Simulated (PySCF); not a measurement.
Run report: C10H18O4, NMR shielding calculation

System: C10H18O4, SMILES CC[C@H](C(=O)OC)[C@@H](CC)C(=O)OC.
Method: GIAO PBE0/6-31G* NMR shielding, non-relativistic, gas phase (PySCF 2.14.0).

The geometry comes from this level: GFN2-xTB. Figures and captions count atoms from 1; the log counts them from 0 in places.

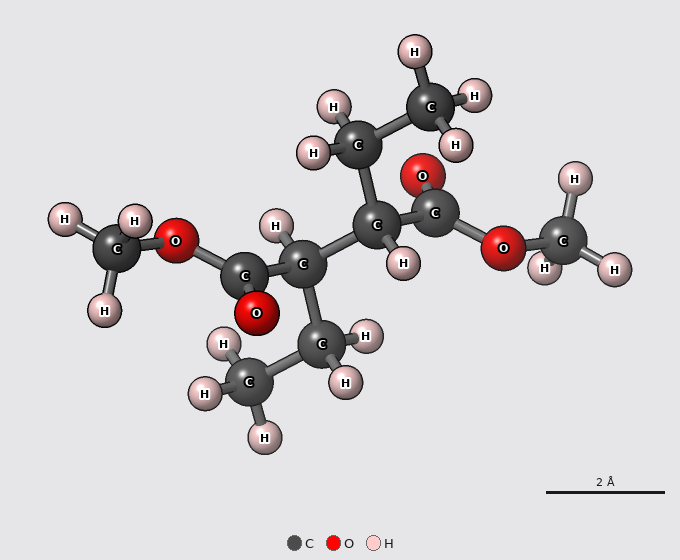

*The structure as given in the input (ball-and-stick view, seen at a tilt).*

Bond lengths as drawn: C–C 1.52 to 1.54 Å, C–H 1.09 Å and C–O 1.20 to 1.42 Å.

## Summary

| quantity | value |
| --- | --- |
| outcome | converged |
| total energy | −692.029753 hartree |
| HOMO | −7.65 eV |
| LUMO | 0.35 eV |
| dipole moment | 0.00 D |
| isotropic shielding, C | 29.4 to 181.9 ppm |
| isotropic shielding, O | −36.7 to 156.0 ppm |
| isotropic shielding, H | 28.4 to 31.6 ppm |
| hardware | 1 CPU thread, shared host |
| wall time | 78 s |
| peak memory | 1.3 GiB |

## The input
```
{"job": {"xc": "PBE0", "basis": "6-31G*", "kind": "nmr", "pop": true}, "charge": 0, "multiplicity": 1}
C      2.105240     1.947845     1.321628
C      0.832178     1.650570     0.538804
C      0.659090     0.147516     0.278773
C      1.815543    -0.333701    -0.576439
O      2.047111     0.033058    -1.698025
O      2.566776    -1.223478     0.080256
C      3.692569    -1.737123    -0.618801
C     -0.660137    -0.145697    -0.457865
C     -0.833768    -1.648902    -0.716841
C     -2.106874    -1.946662    -1.499569
C     -1.816400     0.335767     0.397481
O     -2.047757    -0.031300     1.519056
O     -2.567109     1.226708    -0.258222
C     -3.692576     1.740218     0.441592
H      2.104627     1.413369     2.268975
H      2.984096     1.645816     0.756615
H      2.181617     3.013014     1.526246
H     -0.030656     2.012476     1.101185
H      0.858130     2.171242    -0.420680
H      0.672304    -0.397519     1.226279
H      4.211208    -2.391282     0.076776
H      4.344095    -0.921882    -0.939587
H      3.369533    -2.293947    -1.500795
H     -0.673311     0.398760    -1.405712
H      0.028849    -2.011714    -1.278931
H     -0.860218    -2.168778     0.243092
H     -2.106225    -1.412923    -2.447365
H     -2.985657    -1.644074    -0.934673
H     -2.183295    -3.012028    -1.703594
H     -4.343431     0.924773     0.763383
H     -3.368726     2.297305     1.323114
H     -4.212044     2.394177    -0.253640
```

The first line tells a small driver script what to run in PySCF; the rest is the geometry in Å.

Launch command:
```bash
OMP_NUM_THREADS=1 python <driver script> task.json out
```

## The program's output
```
coarse grid: 26368 points
cycle   1  E = -691.8547822404  dE =  2.091e+00  |g| = 1.225e+00  |ddm| = 5.145e+00
cycle   2  E = -691.2818726560  dE =  5.729e-01  |g| = 2.135e+00  |ddm| = 2.482e+00
cycle   3  E = -692.1276595854  dE = -8.458e-01  |g| = 3.512e-01  |ddm| = 1.785e+00
cycle   4  E = -692.1516750436  dE = -2.402e-02  |g| = 1.023e-01  |ddm| = 3.514e-01
cycle   5  E = -692.1533355603  dE = -1.661e-03  |g| = 3.407e-02  |ddm| = 8.607e-02
cycle   6  E = -692.1535977346  dE = -2.622e-04  |g| = 6.187e-03  |ddm| = 3.762e-02
cycle   7  E = -692.1536061073  dE = -8.373e-06  |g| = 1.651e-03  |ddm| = 6.718e-03
final grid: 253608 points
cycle   8  E = -692.0296898230  dE = -5.601e-05  |g| = 1.704e-02  |ddm| = 4.864e-02
cycle   9  E = -692.0296187068  dE =  7.112e-05  |g| = 2.569e-02  |ddm| = 3.379e-02
cycle  10  E = -692.0297508577  dE = -1.322e-04  |g| = 3.310e-03  |ddm| = 2.069e-02
cycle  11  E = -692.0297530003  dE = -2.143e-06  |g| = 6.257e-04  |ddm| = 2.588e-03
cycle  12  E = -692.0297530675  dE = -6.723e-08  |g| = 2.111e-04  |ddm| = 6.067e-04
cycle  13  E = -692.0297530765  dE = -8.972e-09  |g| = 3.557e-05  |ddm| = 1.914e-04
cycle  14  E = -692.0297530767  dE = -2.699e-10  |g| = 1.046e-05  |ddm| = 4.633e-05
```

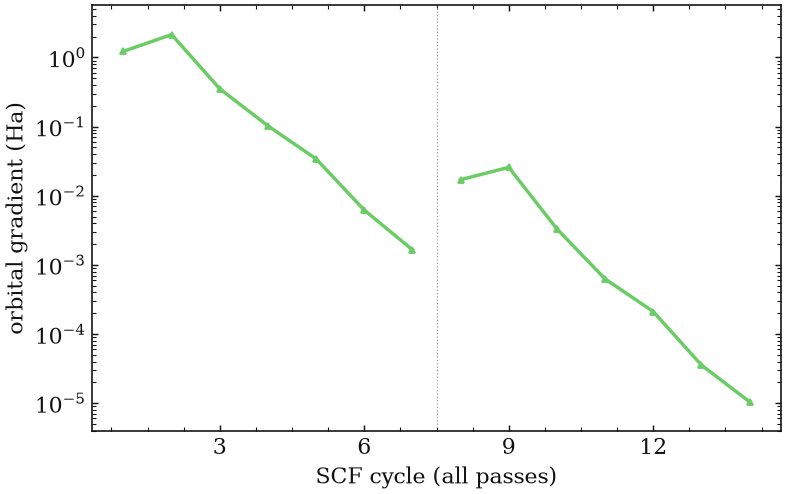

*Convergence of the self-consistent field: orbital gradient against the SCF cycle. The dotted line marks the change from a coarse to the final integration grid.*

The first 7 cycles use a coarse grid, the final grid takes over at cycle 8, and the field converges after 14 cycles in all.

```
converged SCF energy = -692.0297530767

GIAO shielding tensors (ppm)
atom      isotropic    diamagn.    paramagn.     s11        s22        s33       span
  0 C      181.888     248.054     -66.166    172.200    177.976    195.489     23.289
  1 C      168.220     248.595     -80.374    159.074    163.782    181.804     22.731
  2 C      143.948     250.483    -106.535    130.777    147.415    153.651     22.874
  3 C       29.452     254.388    -224.935    -61.163     57.618     91.901    153.064
  4 O      -36.682     402.897    -439.578   -279.962   -182.129    352.045    632.007
  5 O      155.999     398.829    -242.830    -15.594    234.842    248.751    264.345
  6 C      146.302     241.430     -95.128    118.759    132.705    187.441     68.682
  7 C      143.962     250.216    -106.254    130.780    147.459    153.646     22.866
  8 C      168.208     248.598     -80.390    159.046    163.776    181.801     22.755
  9 C      181.876     247.853     -65.977    172.176    177.968    195.483     23.307
 10 C       29.433     254.317    -224.883    -61.181     57.582     91.899    153.080
 11 O      -36.691     403.228    -439.919   -279.930   -182.177    352.033    631.963
 12 O      155.981     398.623    -242.642    -15.652    234.876    248.719    264.371
 13 C      146.289     241.695     -95.406    118.751    132.692    187.423     68.672
 14 H       31.510      30.992       0.518     27.671     29.788     37.071      9.399
 15 H       31.607      30.651       0.956     26.577     32.000     36.243      9.666
 16 H       31.382      29.680       1.702     26.383     28.726     39.037     12.654
 17 H       30.949      34.074      -3.125     24.580     32.659     35.606     11.026
 18 H       30.505      33.952      -3.447     26.716     30.538     34.260      7.544
 19 H       29.640      36.491      -6.852     27.851     29.920     31.148      3.297
 20 H       28.899      28.021       0.878     25.121     27.219     34.357      9.236
 21 H       28.441      27.159       1.282     24.251     26.690     34.382     10.130
 22 H       28.606      27.927       0.679     24.211     27.082     34.525     10.315
 23 H       29.640      36.433      -6.793     27.854     29.918     31.147      3.293
 24 H       30.948      34.001      -3.053     24.581     32.662     35.603     11.022
 25 H       30.503      33.895      -3.392     26.715     30.537     34.256      7.540
 26 H       31.510      30.811       0.699     27.670     29.788     37.071      9.402
 27 H       31.606      30.479       1.127     26.576     31.999     36.242      9.666
 28 H       31.380      29.543       1.836     26.382     28.723     39.033     12.651
 29 H       28.437      27.225       1.212     24.250     26.687     34.374     10.125
 30 H       28.607      28.068       0.539     24.209     27.084     34.527     10.318
 31 H       28.897      28.035       0.863     25.120     27.217     34.355      9.235
```

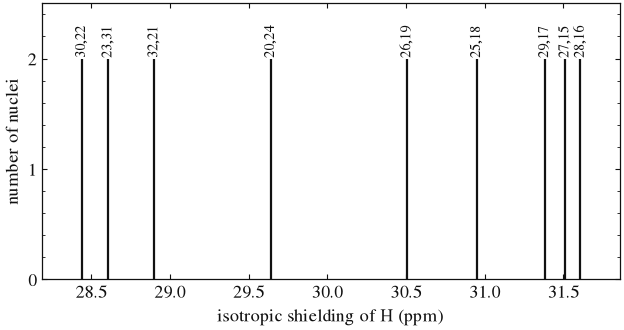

*Isotropic shieldings of the hydrogen nuclei in this fixed geometry, labelled by atom number; shielding grows to the right, so chemical shift grows to the left.*

The least shielded is H30 (28.4 ppm), the most shielded H16 (31.6 ppm).

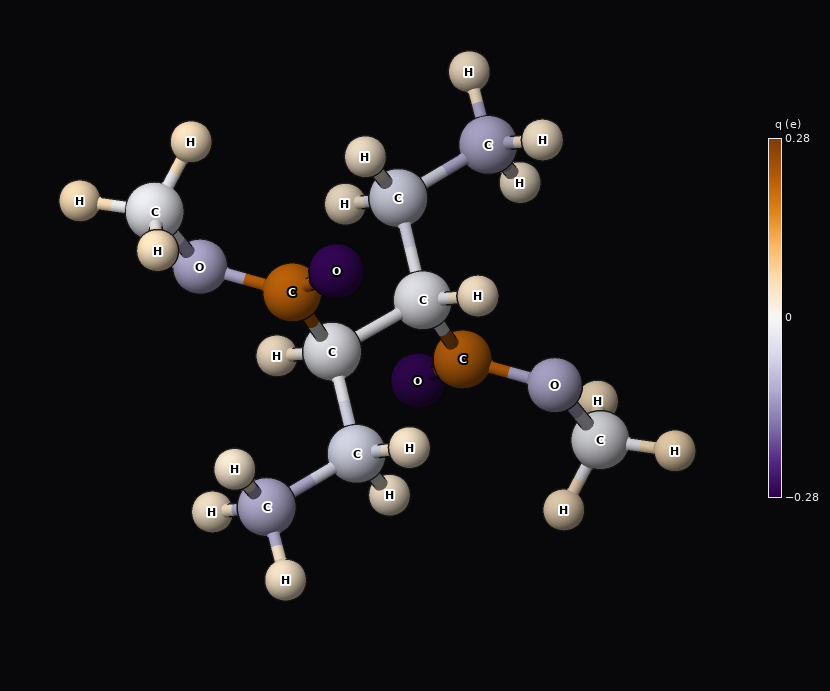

*Hirshfeld charges, as the colour of each atom (ball-and-stick view, seen at a tilt).*

By element: C −0.10 to +0.21, O −0.27 to −0.11 and H +0.03 to +0.05 e.

Hardware used: one thread of Arm Neoverse V1. The machine was shared with other jobs.
